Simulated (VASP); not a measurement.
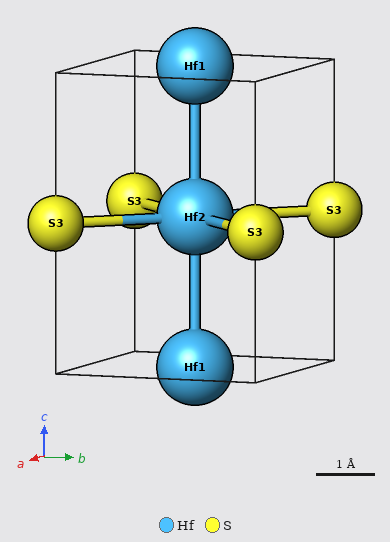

*The structure as given in the input (ball-and-stick view of the cell of the calculation, seen slightly off an axis; atoms are numbered from 1 in the order of the input).*

# Hf2S: density-of-states run

System: Hf2S (P4/mmm, 3 atoms in the cell).
Method: Kohn-Sham DFT of a periodic cell, PBE with MBD, DFT+U, VASP PAW PBE potentials, recommended (VASP 6.6.1).

The structure was built on a prototype by a generator; it need not be a known phase. The run did not end well.

**INCAR**
```
ENCUT = 520.000000
SIGMA = 0.050000
EDIFF = 1.00e-07
ALGO = Fast
GGA = PE
PREC = Accurate
ISIF = 2
ISMEAR = 0
LDAUPRINT = 1
LDAUTYPE = 2
LMAXMIX = 4
LORBIT = 11
NELM = 60
IVDW = 202
LASPH = .TRUE.
LCHARG = .FALSE.
LWAVE = .FALSE.
LREAL = .FALSE.
LDAU = .TRUE.
LDAUL = 2 -1
LDAUU = 6.000 0.000
LDAUJ = 0.000 0.000
```

**KPOINTS**
```
KPOINTS created by Atomic Simulation Environment
0
Gamma
7 7 5
0 0 0
```

**POSCAR**
```
Hf2S
1.0
    3.7249087300      0.0000000000      0.0000000000
    0.0000000000      3.7249087300      0.0000000000
    0.0000000000      0.0000000000      5.2570530500
Hf S
2 1
Direct
    0.5000000000      0.5000000000      0.0000000000
    0.5000000000      0.5000000000      0.5000000000
    0.0000000000      0.0000000000      0.5000000000
```

Run as:
```bash
python run.py
```

**OSZICAR**
```
N       E                     dE             d eps       ncg     rms          rms(c)
DAV:   1     0.111010804718E+03    0.11101E+03   -0.14461E+04  1020   0.141E+03
DAV:   2    -0.984421361586E+01   -0.12086E+03   -0.11920E+03  1300   0.302E+02
DAV:   3    -0.159805477549E+02   -0.61363E+01   -0.59596E+01  1354   0.477E+01
DAV:   4    -0.160944637472E+02   -0.11392E+00   -0.11354E+00  1372   0.683E+00
DAV:   5    -0.160962475949E+02   -0.17838E-02   -0.17825E-02  1421   0.803E-01    0.492E+01
RMM:   6    -0.148050472164E+02    0.12912E+01   -0.27483E+00  1177   0.782E+00    0.337E+01
RMM:   7    -0.148598278358E+02   -0.54781E-01   -0.26104E+00  1349   0.911E+00    0.438E+00
RMM:   8    -0.148092350506E+02    0.50593E-01   -0.33425E-01  1220   0.372E+00    0.152E+00
RMM:   9    -0.148220355897E+02   -0.12801E-01   -0.10861E-01  1441   0.143E+00    0.779E-01
RMM:  10    -0.148278390064E+02   -0.58034E-02   -0.21808E-02  1385   0.585E-01    0.444E-01
RMM:  11    -0.148319809955E+02   -0.41420E-02   -0.11398E-02  1435   0.371E-01    0.292E-01
RMM:  12    -0.148339940797E+02   -0.20131E-02   -0.64216E-03  1442   0.216E-01    0.243E-01
RMM:  13    -0.148351505739E+02   -0.11565E-02   -0.56788E-03  1417   0.265E-01    0.163E-01
RMM:  14    -0.148353113541E+02   -0.16078E-03   -0.13807E-03  1401   0.115E-01    0.156E-01
RMM:  15    -0.148354107325E+02   -0.99378E-04   -0.84432E-04  1438   0.754E-02    0.827E-02
RMM:  16    -0.148354439929E+02   -0.33260E-04   -0.40182E-04  1451   0.577E-02    0.551E-02
RMM:  17    -0.148354632482E+02   -0.19255E-04   -0.21516E-04  1410   0.405E-02    0.639E-02
RMM:  18    -0.148354678855E+02   -0.46373E-05   -0.44141E-05  1289   0.215E-02    0.264E-02
RMM:  19    -0.148354713614E+02   -0.34759E-05   -0.29795E-05  1272   0.953E-03    0.269E-02
RMM:  20    -0.148354727784E+02   -0.14170E-05   -0.91567E-06  1062   0.555E-03    0.214E-02
RMM:  21    -0.148354733674E+02   -0.58903E-06   -0.54387E-06   920   0.280E-03    0.248E-02
RMM:  22    -0.148354727726E+02    0.59480E-06   -0.19218E-06  1043   0.408E-03    0.410E-02
RMM:  23    -0.148354735502E+02   -0.77757E-06   -0.15633E-06   898   0.268E-03    0.363E-02
RMM:  24    -0.148354736847E+02   -0.13453E-06   -0.50763E-07   871   0.169E-03    0.312E-02
RMM:  25    -0.148354740694E+02   -0.38467E-06   -0.14572E-06  1082   0.386E-03    0.167E-02
RMM:  26    -0.148354741671E+02   -0.97747E-07   -0.43316E-07   921   0.220E-03
```

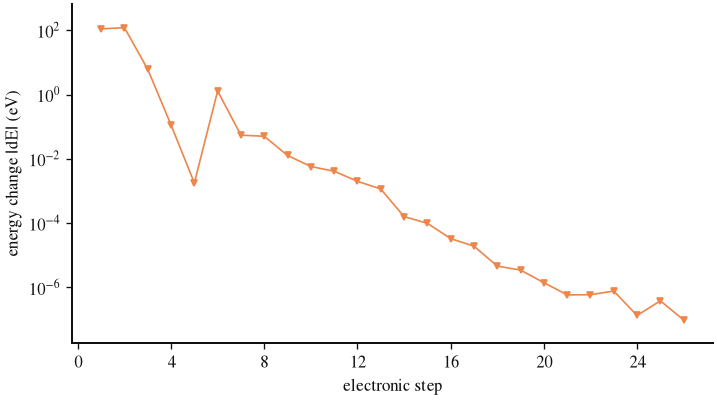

*Convergence of the self-consistent field: energy change |dE| against the electronic step.*

It takes 26 electronic steps. The density is held fixed in the first few steps, and dE rises again when its update begins.

**What the run reported**

- outcome: ended with an error
- space group (tolerance 0.01 Å): P4/mmm (123)
- hardware: 1 thread of Intel Xeon (Sapphire Rapids), 192 GiB of memory available, shared host
- wall time: 52 s

The run ended with an error. Further notes kept with the run: Error(vdw_tsscs_range_separated_k): d_lr(pp)<=0 ---->  I REFUSE TO CONTINUE WITH THIS SICK JOB ... BYE!!! <----.
